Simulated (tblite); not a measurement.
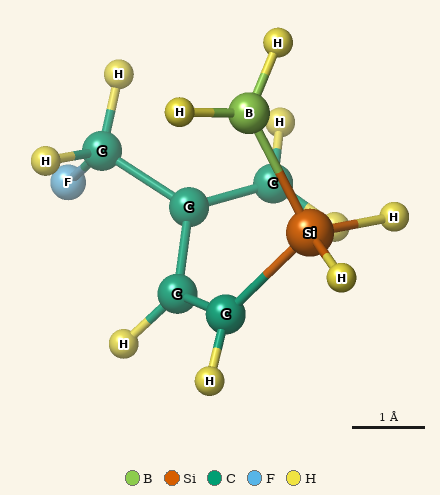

Figure 1. The input geometry (ball-and-stick view, seen at a tilt). Bond lengths as drawn: B–H 1.18 Å, B–Si 1.93 Å, C–C 1.34 to 1.51 Å, C–F 1.38 Å, C–H 1.07 to 1.12 Å, C–Si 1.85 Å and H–Si 1.47 to 1.48 Å.

# Geometry relaxation of C5H10BFSi

System: C5H10BFSi.
Method: GFN2-xTB geometry optimisation, gas phase (tblite 0.8.0).

**Input**
```
{"job": {"xc": "GFN2-xTB", "basis": "xTB", "kind": "relax"}, "charge": 0, "multiplicity": 1}
B      2.337900     0.624600    -0.420700
Si     1.840400    -0.928700     0.617500
C      0.350400    -0.570100     1.654200
C     -0.836400    -0.131100     1.165400
C     -1.149500     0.041500    -0.251700
C     -1.094500    -0.987200    -1.111400
C     -1.729400     1.353400    -0.713300
F     -3.104000     1.291700    -0.654800
H      2.565100     1.648200     0.122200
H      2.333900     0.564400    -1.594600
H      1.599900    -2.077800    -0.265800
H      2.957700    -1.273500     1.524500
H      0.459500    -0.640100     2.733600
H     -1.587200     0.162400     1.885900
H     -0.776300    -1.958300    -0.774800
H     -1.385400    -0.868500    -2.132400
H     -1.378900     2.176800    -0.047700
H     -1.411900     1.578600    -1.747900
```

The first line tells a small driver script what to run in tblite; the rest is the geometry in Å.

Run on 1 CPU thread, shared host.

Run as:
```bash
OMP_NUM_THREADS=1 python <driver script> task.json out
```

**The program's output**
```
step      E/eV     max force
  0    -636.60205    1.694
  1    -636.65536    1.219
  2    -636.68643    0.335
  3    -636.70635    0.344
  4    -636.72336    0.336
  5    -636.73185    0.270
  6    -636.74087    0.257
  7    -636.74850    0.285
  8    -636.75424    0.243
  9    -636.75720    0.101
 10    -636.75934    0.106
 11    -636.76119    0.143
 12    -636.76254    0.103
 13    -636.76337    0.058
 14    -636.76395    0.058
 15    -636.76451    0.089
 16    -636.76518    0.089
 17    -636.76592    0.062
 18    -636.76661    0.057
 19    -636.76723    0.075
 20    -636.76791    0.083
 21    -636.76872    0.077
 22    -636.76954    0.075
 23    -636.77011    0.054
 24    -636.77049    0.041
 25    -636.77087    0.053
 26    -636.77142    0.065
 27    -636.77219    0.072
 28    -636.77308    0.077
 29    -636.77408    0.071
 30    -636.77525    0.102
 31    -636.77676    0.114
 32    -636.77866    0.142
 33    -636.78083    0.169
 34    -636.78311    0.158
 35    -636.78540    0.108
 36    -636.78751    0.120
 37    -636.78934    0.104
 38    -636.79116    0.114
 39    -636.79353    0.130
 40    -636.79674    0.146
 41    -636.80032    0.154
 42    -636.80363    0.158
 43    -636.80638    0.153
 44    -636.80752    0.198
 45    -636.80976    0.135
 46    -636.81125    0.096
 47    -636.81356    0.101
 48    -636.81496    0.111
 49    -636.81680    0.098
 50    -636.81889    0.110
 51    -636.82161    0.109
 52    -636.82400    0.138
 53    -636.82651    0.123
 54    -636.82898    0.108
 55    -636.83191    0.123
 56    -636.83526    0.178
 57    -636.83870    0.248
 58    -636.84161    0.172
 59    -636.84410    0.097
 60    -636.84586    0.095
 61    -636.84771    0.142
 62    -636.84995    0.162
 63    -636.85268    0.143
 64    -636.85576    0.138
 65    -636.85888    0.140
 66    -636.86176    0.150
 67    -636.86478    0.127
 68    -636.86784    0.154
 69    -636.87155    0.161
 70    -636.87600    0.210
 71    -636.88409    0.240
 72    -636.89424    0.266
 73    -636.90187    0.477
 74    -636.91394    0.311
 75    -636.92269    0.278
 76    -636.93499    0.322
 77    -636.94288    0.239
 78    -636.95339    0.200
 79    -636.95792    0.145
 80    -636.96275    0.221
 81    -636.96591    0.130
 82    -636.96977    0.128
 83    -636.97327    0.160
 84    -636.97861    0.186
 85    -636.98351    0.170
 86    -636.98942    0.177
 87    -636.99550    0.205
 88    -637.00189    0.207
 89    -637.00828    0.244
 90    -637.01523    0.227
 91    -637.02232    0.208
 92    -637.02920    0.247
 93    -637.03593    0.212
 94    -637.04299    0.191
 95    -637.04920    0.166
 96    -637.05487    0.172
 97    -637.06082    0.182
 98    -637.06767    0.192
 99    -637.07624    0.196
100    -637.08633    0.209
101    -637.09596    0.193
102    -637.10518    0.183
103    -637.11231    0.178
104    -637.11757    0.114
105    -637.12036    0.114
106    -637.12273    0.117
107    -637.12563    0.128
108    -637.12974    0.135
109    -637.13315    0.103
110    -637.13540    0.103
111    -637.13665    0.089
112    -637.13791    0.080
113    -637.13931    0.069
114    -637.14059    0.065
115    -637.14134    0.071
116    -637.14241    0.081
117    -637.14338    0.067
118    -637.14424    0.061
119    -637.14499    0.082
120    -637.14586    0.079
121    -637.14692    0.086
122    -637.14820    0.085
123    -637.14970    0.103
124    -637.15137    0.108
125    -637.15314    0.107
126    -637.15488    0.087
127    -637.15619    0.083
128    -637.15736    0.096
129    -637.15847    0.088
130    -637.16000    0.109
131    -637.16126    0.113
132    -637.16313    0.106
133    -637.16490    0.127
134    -637.16650    0.132
135    -637.16729    0.122
136    -637.16843    0.097
137    -637.16925    0.069
138    -637.17024    0.066
139    -637.17123    0.075
140    -637.17222    0.069
141    -637.17299    0.068
142    -637.17341    0.051
143    -637.17367    0.047
144    -637.17402    0.049
145    -637.17455    0.062
146    -637.17516    0.054
147    -637.17568    0.043
148    -637.17602    0.047
149    -637.17631    0.046
150    -637.17665    0.049
151    -637.17665    0.049
152    -637.17682    0.041
153    -637.17705    0.033
154    -637.17714    0.032
155    -637.17729    0.028
156    -637.17738    0.025
157    -637.17745    0.023
158    -637.17752    0.020
159    -637.17757    0.016
160    -637.17762    0.018
161    -637.17768    0.020
162    -637.17774    0.025
163    -637.17780    0.021
164    -637.17783    0.012
165    -637.17785    0.010
166    -637.17787    0.011
167    -637.17790    0.013
168    -637.17793    0.012
169    -637.17794    0.014
170    -637.17796    0.013
171    -637.17798    0.018
172    -637.17801    0.015
173    -637.17803    0.010
174    -637.17805    0.009
175    -637.17806    0.010
176    -637.17808    0.012
177    -637.17809    0.009
178    -637.17810    0.007
179    -637.17811    0.009
180    -637.17811    0.008
181    -637.17812    0.008
182    -637.17813    0.007
183    -637.17814    0.010
184    -637.17815    0.013
185    -637.17817    0.013
186    -637.17818    0.009
187    -637.17820    0.012
188    -637.17822    0.015
189    -637.17824    0.013
190    -637.17827    0.012
191    -637.17830    0.014
192    -637.17834    0.022
193    -637.17838    0.027
194    -637.17844    0.025
195    -637.17851    0.020
196    -637.17857    0.018
197    -637.17864    0.026
198    -637.17872    0.032
199    -637.17883    0.028
200    -637.17893    0.027
201    -637.17903    0.026
202    -637.17911    0.024
203    -637.17919    0.026
204    -637.17926    0.021
205    -637.17936    0.022
206    -637.17950    0.041
207    -637.17969    0.053
208    -637.17983    0.054
209    -637.17992    0.085
210    -637.18015    0.038
211    -637.18027    0.029
212    -637.18061    0.045
213    -637.18083    0.053
214    -637.18124    0.062
215    -637.18190    0.066
216    -637.18255    0.137
217    -637.18437    0.211
218    -637.18683    0.201
219    -637.18662    0.506
220    -637.18512    0.378
221    -637.19430    0.154
222    -637.20059    0.165
223    -637.20096    0.442
224    -637.20830    0.235
225    -637.21330    0.185
226    -637.23084    0.216
227    -637.23483    0.154
228    -637.24008    0.193
229    -637.24512    0.204
230    -637.24762    0.192
231    -637.24923    0.193
232    -637.25142    0.147
233    -637.25335    0.109
234    -637.25658    0.147
235    -637.25931    0.197
236    -637.26161    0.164
237    -637.26412    0.143
238    -637.26618    0.110
239    -637.26784    0.088
240    -637.26994    0.095
241    -637.27197    0.094
242    -637.27331    0.078
243    -637.27402    0.075
244    -637.27479    0.065
245    -637.27578    0.064
246    -637.27678    0.077
247    -637.27746    0.063
248    -637.27801    0.050
249    -637.27852    0.046
250    -637.27899    0.043
251    -637.27931    0.037
252    -637.27953    0.036
253    -637.27974    0.034
254    -637.28001    0.040
255    -637.28029    0.042
256    -637.28048    0.024
257    -637.28057    0.022
258    -637.28062    0.016
259    -637.28066    0.016
260    -637.28071    0.014
261    -637.28076    0.015
262    -637.28082    0.017
263    -637.28087    0.018
264    -637.28092    0.021
265    -637.28097    0.018
266    -637.28103    0.019
267    -637.28111    0.023
268    -637.28121    0.024
269    -637.28132    0.028
270    -637.28145    0.038
271    -637.28159    0.043
272    -637.28170    0.034
273    -637.28180    0.023
274    -637.28188    0.029
275    -637.28199    0.031
276    -637.28212    0.031
277    -637.28226    0.027
278    -637.28237    0.024
279    -637.28245    0.020
280    -637.28250    0.018
281    -637.28256    0.019
282    -637.28262    0.020
283    -637.28266    0.016
284    -637.28268    0.012
285    -637.28270    0.011
286    -637.28271    0.009
287    -637.28271    0.007
288    -637.28272    0.009
289    -637.28273    0.009
290    -637.28273    0.008
291    -637.28274    0.005
292    -637.28274    0.005
293    -637.28274    0.007
294    -637.28275    0.009
295    -637.28275    0.007
296    -637.28276    0.003
```

**Trajectory as extended XYZ (Å, eV, eV/Å), 6 of the 12 frames kept, from step=0 to step=296**
```
18
Properties=species:S:1:pos:R:3:forces:R:3 step=0 energy=-636.60205
B     2.3379    0.6246   -0.4207   -0.1340   0.5200  -0.1740
Si    1.8404   -0.9287    0.6175    0.8920  -0.2310  -0.4990
C     0.3504   -0.5701    1.6542   -1.6380   0.4290  -0.0340
C    -0.8364   -0.1311    1.1654    1.3590  -0.1800   0.7690
C    -1.1495    0.0415   -0.2517   -0.1730  -0.9250  -0.4730
C    -1.0945   -0.9872   -1.1114    0.1360   0.5270   0.7560
C    -1.7294    1.3534   -0.7133    0.6110   0.3760   0.3990
F    -3.1040    1.2917   -0.6548    0.1570   0.2400  -0.1190
H     2.5651    1.6482    0.1222    0.0380  -0.1600  -0.3000
H     2.3339    0.5644   -1.5946    0.1200   0.2040   0.1650
H     1.5999   -2.0778   -0.2658    0.0310  -0.2920   0.1830
H     2.9577   -1.2735    1.5245   -0.1340  -0.2050   0.0810
H     0.4595   -0.6401    2.7336   -0.1370   0.0100  -0.1650
H    -1.5872    0.1624    1.8859   -0.2870   0.1130  -0.1480
H    -0.7763   -1.9583   -0.7748   -0.0300   0.0060  -0.1140
H    -1.3854   -0.8685   -2.1324   -0.0230  -0.0400  -0.2750
H    -1.3789    2.1768   -0.0477   -0.4210  -0.2910  -0.3040
H    -1.4119    1.5786   -1.7479   -0.3650  -0.0990   0.2520
18
Properties=species:S:1:pos:R:3:forces:R:3 step=53 energy=-636.82651
B     2.1352    0.3868   -0.6037    0.0300  -0.0050  -0.0010
Si    1.9190   -1.0152    0.7412    0.0410   0.0460  -0.1070
C     0.3016   -0.6207    1.6415   -0.0390  -0.0510   0.0340
C    -0.8107   -0.1179    1.1140    0.0060  -0.0180   0.0130
C    -1.0667    0.1287   -0.3021    0.0250   0.0440  -0.0010
C    -0.7808   -0.7267   -1.2786   -0.0050  -0.0130   0.0310
C    -1.8093    1.4055   -0.5996   -0.0410  -0.0160  -0.0170
F    -3.1122    1.3044   -0.1618   -0.0800   0.0360  -0.0100
H     2.4665    1.4618   -0.2773   -0.0260   0.0140  -0.0200
H     1.9159    0.2334   -1.7419    0.0660  -0.0280   0.0070
H     1.8304   -2.4161    0.2920   -0.0050  -0.0680  -0.0280
H     2.9175   -1.0818    1.8292    0.0110   0.0330  -0.0280
H     0.3162   -0.7676    2.7111   -0.0350   0.0140   0.1130
H    -1.6407    0.1693    1.7522   -0.0240   0.0000   0.0370
H    -0.3061   -1.6693   -1.0714   -0.0130  -0.0050  -0.0330
H    -1.0557   -0.5254   -2.3025    0.0920  -0.0170   0.0470
H    -1.3832    2.2703   -0.0766    0.0530  -0.0510  -0.0270
H    -1.8458    1.5867   -1.6774   -0.0560   0.0860  -0.0120
18
Properties=species:S:1:pos:R:3:forces:R:3 step=107 energy=-637.12563
B     1.3335    0.1957   -0.7728    0.0150   0.0570   0.0330
Si    1.8267   -0.9451    0.7506   -0.0090  -0.0760   0.0270
C     0.2135   -0.7987    1.7486   -0.0120   0.0570   0.0150
C    -0.8330   -0.2314    1.1486    0.0150   0.0430  -0.0340
C    -0.8240    0.1560   -0.2557   -0.0660  -0.0420  -0.0110
C    -0.3410   -0.6209   -1.2767   -0.0200   0.0360   0.0070
C    -1.5390    1.4523   -0.5584    0.0310   0.0110   0.0170
F    -2.7873    1.4337    0.0166   -0.0980   0.0080  -0.0450
H     1.2653    1.3545   -0.5122   -0.0430  -0.0720  -0.0360
H     1.7823    0.0579   -1.8594   -0.0070  -0.0260   0.0360
H     1.9964   -2.4031    0.5298    0.0040   0.0510   0.0190
H     2.8780   -0.5994    1.7253    0.0350   0.0070  -0.0270
H     0.1394   -1.0128    2.8066    0.0180  -0.0890  -0.0610
H    -1.7341    0.0499    1.6908    0.0880  -0.0540  -0.0760
H    -0.1480   -1.6734   -1.1404    0.0240   0.0830   0.0620
H    -0.5308   -0.3210   -2.2990   -0.0310  -0.0580   0.0800
H    -1.0203    2.3114   -0.1216    0.0270   0.0350   0.0000
H    -1.6863    1.6008   -1.6324    0.0270   0.0280  -0.0040
18
Properties=species:S:1:pos:R:3:forces:R:3 step=188 energy=-637.17822
B     1.2358    0.1583   -0.7946    0.0030   0.0020  -0.0050
Si    1.8476   -0.9098    0.7375   -0.0070   0.0090   0.0090
C     0.2553   -0.8019    1.7702   -0.0040   0.0010  -0.0020
C    -0.7862   -0.2190    1.1846   -0.0010  -0.0110  -0.0040
C    -0.7829    0.1898   -0.2195   -0.0020   0.0010   0.0020
C    -0.4411   -0.6560   -1.2442   -0.0020   0.0020   0.0020
C    -1.4516    1.5091   -0.5252   -0.0010   0.0020   0.0000
F    -2.8208    1.3335   -0.5131   -0.0010  -0.0010  -0.0010
H     1.2084    1.3345   -0.6313    0.0010  -0.0040   0.0030
H     1.6248   -0.0650   -1.8891    0.0050  -0.0050  -0.0030
H     2.0978   -2.3595    0.5772    0.0050  -0.0060   0.0000
H     2.9280   -0.4561    1.6330    0.0030   0.0040   0.0030
H     0.1776   -1.1056    2.8041    0.0010  -0.0030  -0.0060
H    -1.7098    0.0132    1.7070    0.0060  -0.0010   0.0000
H    -0.2762   -1.7042   -1.0587    0.0000   0.0040   0.0030
H    -0.6927   -0.3980   -2.2613   -0.0080  -0.0020   0.0020
H    -1.2309    2.2666    0.2336    0.0030   0.0040  -0.0020
H    -1.1918    1.8764   -1.5220   -0.0020   0.0050   0.0000
18
Properties=species:S:1:pos:R:3:forces:R:3 step=242 energy=-637.27331
B     0.9616   -0.1512   -0.9573    0.0450   0.0380  -0.0260
Si    1.7290   -0.3830    0.9185    0.0270  -0.0580   0.0120
C     0.1358   -0.9639    1.7505    0.0050   0.0130  -0.0080
C    -0.9103   -0.6195    1.0130    0.0040  -0.0430   0.0350
C    -0.6595    0.1036   -0.2606    0.0230   0.0000   0.0200
C    -0.6775   -0.5591   -1.5049   -0.0060  -0.0080  -0.0080
C    -1.0069    1.5753   -0.2168    0.0230  -0.0070   0.0010
F    -2.3534    1.7335    0.0446    0.0170   0.0070  -0.0080
H     1.3394    0.8097   -1.5380   -0.0050   0.0180  -0.0060
H     1.3938   -1.1725   -1.3765    0.0240  -0.0320  -0.0240
H     2.7907   -1.3934    1.0596   -0.0010  -0.0220   0.0180
H     2.2690    0.8012    1.6169   -0.0630   0.0290  -0.0350
H     0.0253   -1.4897    2.6870    0.0270   0.0370  -0.0080
H    -1.9435   -0.7975    1.2800   -0.0500   0.0200  -0.0050
H    -0.8650   -1.6206   -1.5376   -0.0320   0.0090   0.0110
H    -0.9523   -0.0255   -2.4001    0.0160   0.0120  -0.0050
H    -0.4712    2.0938    0.5857   -0.0360  -0.0080   0.0230
H    -0.8138    2.0652   -1.1757   -0.0180  -0.0040   0.0140
18
Properties=species:S:1:pos:R:3:forces:R:3 step=296 energy=-637.28276
B     0.9556   -0.2081   -0.9915    0.0010  -0.0010   0.0000
Si    1.7149   -0.3556    0.9008   -0.0010  -0.0010  -0.0020
C     0.1437   -0.9685    1.7502   -0.0020   0.0000   0.0000
C    -0.9081   -0.6489    1.0099    0.0000   0.0000  -0.0010
C    -0.6490    0.0885   -0.2555    0.0000  -0.0010  -0.0010
C    -0.6948   -0.5393   -1.5194   -0.0020  -0.0010   0.0000
C    -0.9691    1.5638   -0.1716    0.0000   0.0000   0.0000
F    -2.3344    1.7402   -0.0529    0.0010   0.0010   0.0010
H     1.3637    0.7295   -1.5893    0.0000   0.0000   0.0000
H     1.3681   -1.2598   -1.3570    0.0010   0.0020   0.0000
H     2.8270   -1.2981    1.0983    0.0000   0.0000   0.0000
H     2.1537    0.9054    1.5322    0.0000   0.0010   0.0020
H     0.0519   -1.4803    2.6953    0.0010  -0.0010   0.0010
H    -1.9435   -0.8305    1.2704    0.0010   0.0010   0.0010
H    -0.9352   -1.5888   -1.5780   -0.0010  -0.0030   0.0000
H    -0.9653    0.0324   -2.3926    0.0000   0.0010  -0.0010
H    -0.5221    2.0262    0.7147   -0.0010   0.0010   0.0000
H    -0.6659    2.0983   -1.0758    0.0020   0.0000   0.0000
```

**Key numbers**

| quantity | value |
| --- | --- |
| outcome | converged |
| total energy | −637.2828 eV |
| wall time | 2.5 s |
| peak memory | 1 GiB |

Hardware used: one thread of Intel Xeon at 2.6 GHz. The machine was shared with other jobs.
